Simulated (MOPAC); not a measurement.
## Run report: CH5AlOS, energy and gradient calculation

CH5AlOS, set up with PM6-ORG, closed shell, dispersion built in, COSMO solvent ethanol (MOPAC 23.2.5).

The geometry: force field.

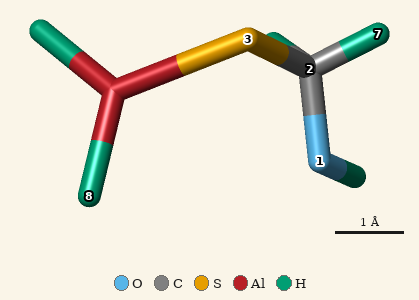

Figure 1. The structure (stick view, seen at a tilt; atoms are numbered from 1 in the order of the input). Sticks mark near contacts. Bond lengths as drawn: Al–H 1.62 to 1.65 Å, Al–S 2.20 Å, C–H 1.12 to 1.13 Å, C–O 1.37 Å, C–S 1.80 Å and H–O 1.06 Å.

## Input file (input.mop)
```
PM6-ORG ITRY=57 1SCF DISP EPS=24.9 GRADIENTS AUX(PRECISION=9) THREADS=1
CH5AlOS charge 0
OC[S][AlH2]
O     0.000000  0    0.000000  0    0.000000  0   0   0   0
C     1.373100  1    0.000000  0    0.000000  0   1   0   0
S     1.798143  1  106.737730  1    0.000000  0   2   1   0
Al    2.199461  1   98.088910  1  -72.175500  1   3   2   1
H     1.055348  1  104.752070  1  178.597550  1   1   2   3
H     1.121589  1  113.040800  1   56.717300  1   2   1   5
H     1.132824  1  107.863950  1  122.669770  1   2   6   1
H     1.616418  1  119.368680  1   87.939510  1   4   3   2
H     1.653369  1  117.428750  1  174.931230  1   4   8   3
```

Run as:
```bash
mopac input.mop
```

## The program's output
```
MOPAC v23.2.5
PM6-ORG CALCULATION RESULTS

 *  PM6-ORG    - The PM6-ORG Hamiltonian to be used
 *  EPS=24.9   - USE COSMO IMPLICIT SOLVATION MODEL
 *  1SCF       - DO 1 SCF AND THEN STOP
 *  THREADS=1  - MULTI-THREADING NOT USED
 *  ITRY=      - DO A MAXIMUM OF    57 ITERATIONS FOR SCF
 *  AUX        - OUTPUT AUXILIARY INFORMATION
 *  GRADIENTS  - ALL GRADIENTS TO BE PRINTED
 *  DISP       - PRINT DISPERSION AND HYDROGEN BOND ENERGIES
PM6-ORG ITRY=57 1SCF DISP EPS=24.9 GRADIENTS AUX(PRECISION=9) THREADS=1
 CH5AlOS charge 0
 OC[S][AlH2]
  ATOM    CHEMICAL      BOND LENGTH      BOND ANGLE     TWIST ANGLE
 NUMBER    SYMBOL       (ANGSTROMS)      (DEGREES)       (DEGREES)
   (I)                     NA:I           NB:NA:I       NC:NB:NA:I       NA    NB    NC
     1       O          0.00000000       0.0000000       0.0000000        0     0     0
     2       C          1.37310000  *    0.0000000       0.0000000        1     0     0
     3       S          1.79814300  *  106.7377300  *    0.0000000        2     1     0
     4      Al          2.19946100  *   98.0889100  *  -72.1755000  *     3     2     1
     5       H          1.05534800  *  104.7520700  *  178.5975500  *     1     2     3
     6       H          1.12158900  *  113.0408000  *   56.7173000  *     2     1     5
     7       H          1.13282400  *  107.8639500  *  122.6697700  *     2     6     1
     8       H          1.61641800  *  119.3686800  *   87.9395100  *     4     3     2
     9       H          1.65336900  *  117.4287500  *  174.9312300  *     4     8     3

          CARTESIAN COORDINATES

    NO.       ATOM           X           Y           Z

     1         O          0.0000      0.0000      0.0000
     2         C          1.3731      0.0000      0.0000
     3         S          1.8909      1.7220      0.0000
     4        Al          1.3418      2.2103     -2.0731
     5         H         -0.2687     -1.0203     -0.0250
     6         H          1.8121     -0.5451     -0.8764
     7         H          1.7727     -0.4815      0.9443
     8         H         -0.1561      2.7249     -2.3961
     9         H          2.3530      1.9559     -3.3562

          DATA ARE NOT AVAILABLE FOR ELEMENT NO. 13

          Parameters for some elements are missing

           Empirical Formula: C H5 O S Al  =     9 atoms

 *                                                                            *
 *     Error and normal termination messages reported in this calculation     *
 *                                                                            *
 * Parameters for some elements are missing                                   *
 * JOB ENDED NORMALLY                                                         *
 *                                                                            *

 TOTAL JOB TIME:             0.01 SECONDS

 == MOPAC DONE ==
```

## What the run reported

| quantity | value |
| --- | --- |
| outcome | refused by the program |
| hardware | 1 thread of Arm Neoverse N1, 16 GiB of memory available, shared host |

## Diagnosis

Some settings of this run were drawn to be unusual or wrong. The program refused the input: “Parameters for some elements are missing”
